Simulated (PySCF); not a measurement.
# C6H4F4: NMR shielding calculation

System: C6H4F4.
Method: GIAO PBE0/pcSseg-1 NMR shielding, non-relativistic, gas phase (PySCF 2.14.0).

The geometry comes from this level: GFN2-xTB. It belongs to a series of runs on one base structure; here: PBE0/pcSseg-1; grid level 4; conv 1e-07. Figures and captions count atoms from 1; the log counts them from 0 in places.

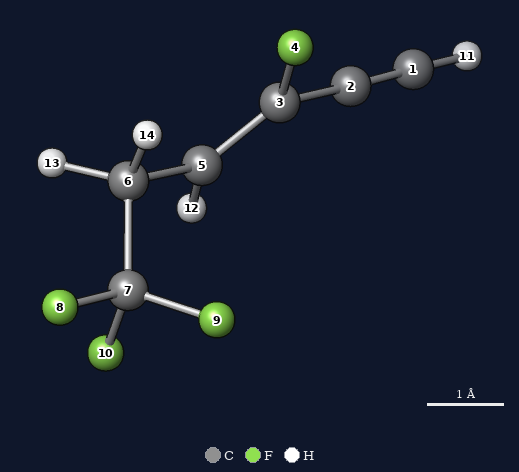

The structure (ball-and-stick view, seen at a tilt; atoms are numbered from 1 in the order of the input). Bond lengths as drawn: C–C 1.20 to 1.52 Å, C–F 1.34 to 1.35 Å and C–H 1.05 to 1.09 Å.

Input file:
```
{"job": {"kind": "nmr", "xc": "PBE0", "basis": "pcSseg-1", "pop": true, "scf": {"conv": 1e-07}, "grid": 4}, "charge": 0, "multiplicity": 1}
C      3.691476    -0.231564     0.032553
C      2.540330     0.106503     0.076348
C      1.205356     0.558681     0.176989
F      1.036308     1.639276     0.969986
C      0.164875     0.011926    -0.449563
C     -1.238383     0.514422    -0.318460
C     -2.143278    -0.571568     0.240711
F     -3.418375    -0.162376     0.323539
F     -1.782772    -0.957112     1.471210
F     -2.146207    -1.675992    -0.521624
H      4.689601    -0.550988    -0.023650
H      0.329990    -0.850363    -1.075553
H     -1.642263     0.796789    -1.294945
H     -1.287336     1.371894     0.355359
```

The first line tells a small driver script what to run in PySCF; the rest is the geometry in Å.

Run as:
```bash
OMP_NUM_THREADS=1 python <driver script> task.json out
```

What the program printed:
```
final grid: 349824 points
cycle   1  E = -629.4650241350  dE =  1.678e+00  |g| = 9.827e-01  |ddm| = 3.560e+00
cycle   2  E = -629.3235112870  dE =  1.415e-01  |g| = 1.411e+00  |ddm| = 1.467e+00
cycle   3  E = -629.6276960865  dE = -3.042e-01  |g| = 1.121e-01  |ddm| = 8.473e-01
cycle   4  E = -629.6287314455  dE = -1.035e-03  |g| = 8.899e-02  |ddm| = 1.410e-01
cycle   5  E = -629.6306001529  dE = -1.869e-03  |g| = 2.337e-02  |ddm| = 6.974e-02
cycle   6  E = -629.6307202896  dE = -1.201e-04  |g| = 5.875e-03  |ddm| = 2.049e-02
cycle   7  E = -629.6307271195  dE = -6.830e-06  |g| = 2.337e-03  |ddm| = 6.427e-03
cycle   8  E = -629.6307284590  dE = -1.339e-06  |g| = 4.000e-04  |ddm| = 2.240e-03
cycle   9  E = -629.6307284955  dE = -3.656e-08  |g| = 1.007e-04  |ddm| = 3.684e-04
converged SCF energy = -629.6307284955

GIAO shielding tensors (ppm)
atom      isotropic    diamagn.    paramagn.     s11        s22        s33       span
  0 C       94.972     257.453    -162.481     30.815     44.676    209.425    178.610
  1 C      107.252     252.900    -145.648     10.341     11.438    299.977    289.636
  2 C       32.858     246.703    -213.845    -62.755     78.215     83.114    145.868
  3 F      279.266     474.372    -195.106    187.909    285.833    364.056    176.147
  4 C       68.823     258.120    -189.297    -37.004     90.557    152.917    189.921
  5 C      151.336     248.803     -97.467    129.930    147.342    176.737     46.807
  6 C       52.419     243.156    -190.737     49.536     51.677     56.044      6.508
  7 F      249.734     468.612    -218.878    160.612    246.330    342.262    181.651
  8 F      250.859     475.453    -224.594    166.725    252.152    333.701    166.976
  9 F      256.934     474.633    -217.700    168.983    260.022    341.796    172.812
 10 H       28.796      33.013      -4.216     24.816     24.928     36.645     11.828
 11 H       26.021      32.380      -6.358     22.885     24.812     30.368      7.483
 12 H       29.028      28.345       0.683     24.649     28.006     34.430      9.782
 13 H       28.111      29.579      -1.468     23.895     28.693     31.745      7.850
```

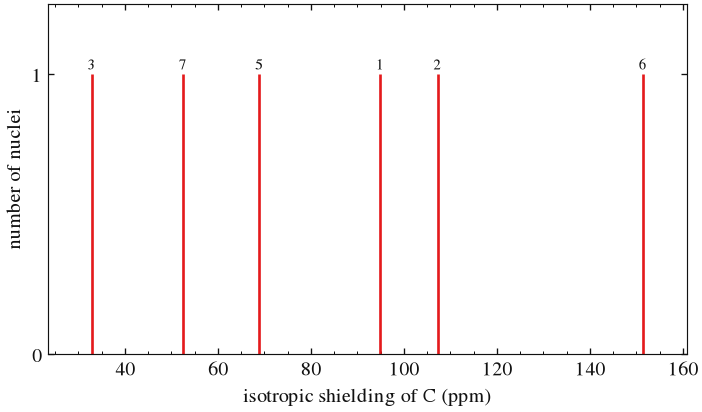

Isotropic shieldings of the carbon nuclei in this fixed geometry, labelled by atom number; shielding grows to the right, so chemical shift grows to the left. The least shielded is C3 (32.9 ppm), the most shielded C6 (151.3 ppm).

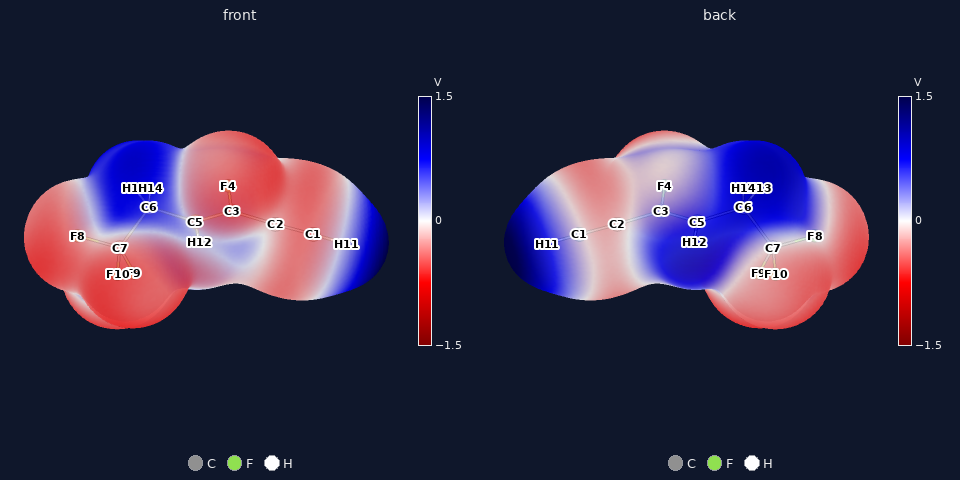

The electrostatic potential painted on the density surface at 0.001 e/bohr³, seen at a tilt and from behind; red is negative and blue positive.

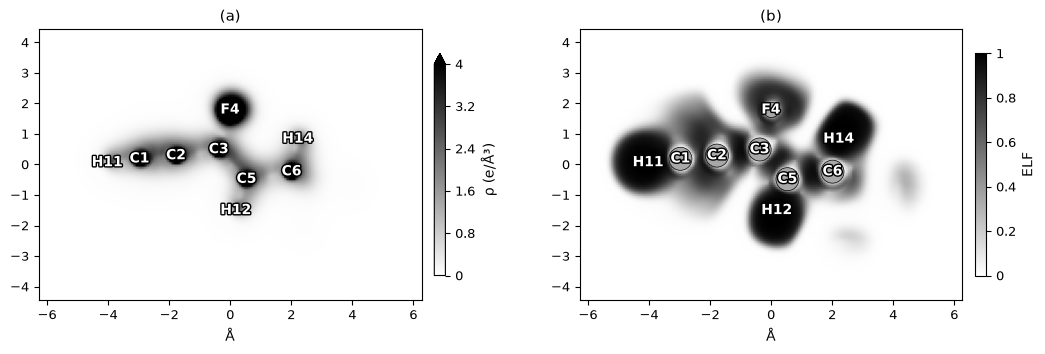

(a) total electron density; (b) ELF on the plane of atoms C2, C3 and C5. Grey discs, where drawn, cover atomic cores. C–C (1.20 Å): ρ is about 2.7 e/Å³ halfway; the ELF peaks at about 0.85 between the atoms (a double or triple bond). C–F (1.35 Å): ρ at the midpoint is about 2.2 e/Å³, with its minimum of 1.8 e/Å³ about 0.5 Å from C; the ELF peaks at about 0.85 between the atoms, which marks a polar covalent bond. C–C (1.33 Å): ρ at the midpoint is about 2.3 e/Å³; the ELF peaks at about 0.95 between the atoms; a double or triple bond.

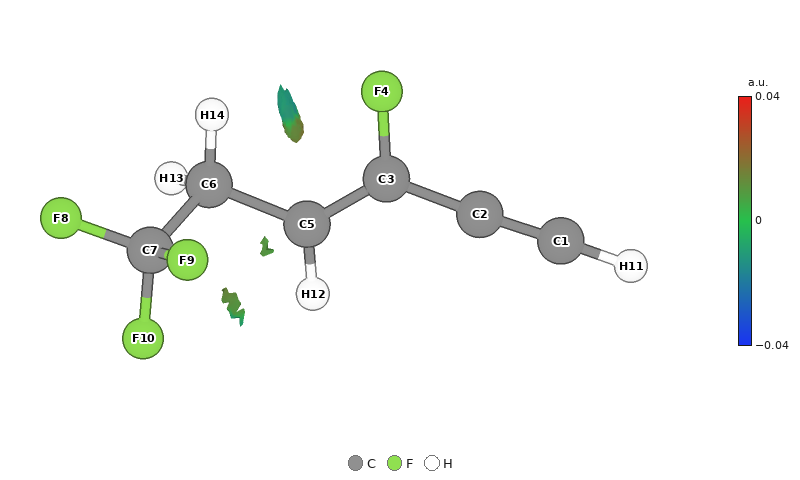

Non-covalent interaction (NCI) plot: the surface where the reduced density gradient is 0.6, for densities under 0.05 a.u., coloured by sign(λ₂)ρ; seen face on. Between F10 and C7 on one side and C5 and H12 on the other: a weak, van der Waals-like contact (green)

Summary:

| quantity | value |
| --- | --- |
| outcome | converged |
| total energy | −629.630728 hartree |
| HOMO | −7.54 eV |
| LUMO | −1.33 eV |
| dipole moment | 2.39 D |
| isotropic shielding, C | 32.9 to 151.3 ppm |
| isotropic shielding, F | 249.7 to 279.3 ppm |
| isotropic shielding, H | 26.0 to 29.0 ppm |
| hardware | 1 CPU thread, shared host |
| wall time | 49 s |
| peak memory | 0.79 GiB |

Settings chosen away from the usual ones: PBE0/pcSseg-1; grid level 4; conv 1e-07.

Hardware used: one thread of Arm Neoverse V2. The machine was shared with other jobs.
